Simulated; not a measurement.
The calculation's input:

```
crystal:
  lattice:
    - [4.1204, -0.00081, -0.0112]
    - [0.00404, 6.42722, 0.0536]
    - [0.02791, 3.20707, 7.74994]
  atoms:
    - { symbol: H, position: [0.90366, 0.21821, 0.48851] }
    - { symbol: H, position: [0.40337, 0.78177, 0.51142] }
    - { symbol: Pb, position: [0.39455, 0.30863, 0.70725] }
    - { symbol: Pb, position: [0.89489, 0.69135, 0.29266] }
    - { symbol: "N", position: [0.63409, 0.1999, 0.2073] }
    - { symbol: "N", position: [0.13386, 0.80012, 0.79275] }
    - { symbol: O, position: [0.90829, 0.32866, 0.54369] }
    - { symbol: O, position: [0.53792, 0.39076, 0.19497] }
    - { symbol: O, position: [0.53483, 0.11279, 0.10602] }
    - { symbol: O, position: [0.83718, 0.08887, 0.32672] }
    - { symbol: O, position: [0.40817, 0.67132, 0.45624] }
    - { symbol: O, position: [0.03774, 0.60924, 0.8052] }
    - { symbol: O, position: [0.03429, 0.88737, 0.89397] }
    - { symbol: O, position: [0.33716, 0.91101, 0.6733] }
hamiltonian:
  xc: pbe
  pseudopotentials: { kind: paw }
kpoints:
  mp_grid: { grid: [7, 5, 4] }
scf:
  occupations: { method: fermi_dirac, width: 0.05 }
output:
  forces: true
  stress: true
  eigenvalues: true
  write_density: true
  write_potential: true
  elf: true
  volumetric_format: npy
```

Below, planes, directions and counts refer to the conventional cell (a = 6.43 Å, b = 4.12 Å, c = 8.34 Å, α = 90.02°, β = 112.23°, γ = 90.02°).

Space group P2₁ (the run itself found P1); a generated structure, not necessarily the stable one.

Theory: Kohn-Sham DFT of a periodic cell, PBE, built-in PAW.

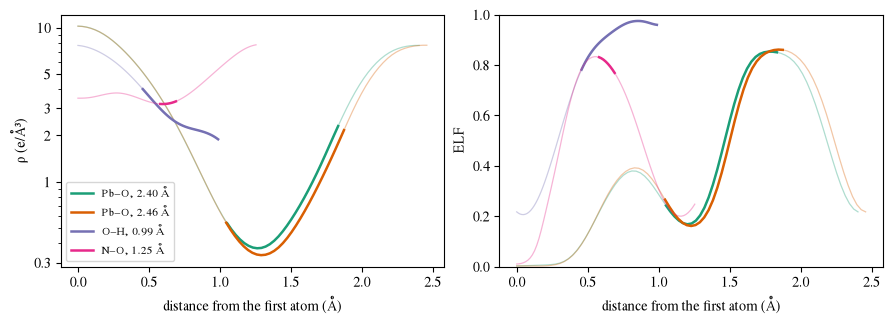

HPbNO4. Valence pseudo-density and ELF along straight lines between neighbouring atoms. Thin, pale parts lie inside the atomic spheres.

In a PAW calculation such maps are meaningful between the atoms, not at the nuclei.

Q: Compare the contacts.

A: Pb–O (2.40 Å): ρ at the midpoint is about 0.39 e/Å³; the ELF peaks at about 0.85 in the valence shell of O, 0.6 Å from its nucleus, and drops to about 0.15 between the two atoms.
Pb–O (2.46 Å): ρ at the midpoint is about 0.35 e/Å³; the ELF is about 0.15 at the midpoint; no shared electron pair shows on this line.
O–H (0.99 Å): the density is about 3.7 e/Å³ at the midpoint; the ELF climbs to about 1 towards the hydrogen, as it does in any bond to H: a covalent bond by its length.
N–O (1.25 Å): the density is about 3.2 e/Å³ at the midpoint; the ELF peaks at about 0.85 between the atoms (inside overlapping PAW spheres, so only a guide) (localised, covalent bonding).

Run time: a run of the calculation behind this (14 atoms in its input) took 16 s of wall time on 8 threads of Arm Neoverse V1, with a peak memory of 1.1 GiB. Launch command: `dft run input.yaml --threads 8 --pin off --max-ram 20480MiB --backend cpu --events-out ev --progress --plain --runs-dir out`. The host was shared with other jobs. The program was a development build.
